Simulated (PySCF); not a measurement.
| atom | x (Å) | y (Å) | z (Å) |
| --- | --- | --- | --- |
| Si | 0.9706 | 1.7742 | 0.6511 |
| H | 0.6116 | 2.0611 | 2.0741 |
| H | 2.4528 | 1.6484 | 0.4973 |
| H | 0.5510 | 2.9673 | -0.1633 |
| N | 0.2365 | 0.2684 | 0.2068 |
| C | 0.7495 | -0.5093 | -0.9062 |
| C | 1.4066 | -1.8149 | -0.4795 |
| C | -1.0518 | -0.1346 | 0.7354 |
| C | -2.2479 | 0.3572 | -0.0713 |
| H | 1.4847 | 0.0977 | -1.4618 |
| H | -0.0584 | -0.7166 | -1.6341 |
| H | 2.2722 | -1.6164 | 0.1708 |
| H | 0.7061 | -2.4525 | 0.0816 |
| H | 1.7523 | -2.3884 | -1.3538 |
| H | -1.0833 | -1.2370 | 0.8097 |
| H | -1.1371 | 0.2309 | 1.7731 |
| H | -2.2817 | 1.4578 | -0.0929 |
| H | -2.2028 | 0.0052 | -1.1139 |
| H | -3.1936 | -0.0049 | 0.3615 |

Geometry: PBE0-D3(BJ)/def2-SVP.

Theory: PBE0/pcSseg-1, SCF density, gas phase, non-relativistic in PySCF 2.14.0.

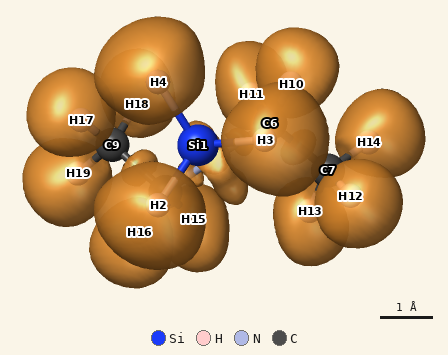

C₄H₁₃NSi (SiH3(NEt2)). Isosurface of the ELF at 0.85 (orange), seen from one side. Core shells and regions of very low density are left out.

Where are the electrons localised?

The ELF exceeds this value in two regions between bonded C–C atoms (shared pairs), two regions between bonded C–N atoms (shared pairs), one region between bonded N–Si atoms (shared pairs) and 13 regions around hydrogen nuclei.

Values along some short contacts:
C–N (1.45 Å): the ELF peaks at about 0.90 between the atoms, as expected for a shared electron pair. C–C (1.52 Å): the ELF peaks at about 0.95 between the atoms; a shared electron pair.

Timing: the PBE0/pcSseg-1 NMR shielding run behind this (19 atoms in its input) took 68 s on one thread of AMD EPYC, with a peak memory of 1 GiB. The host was shared with other jobs.
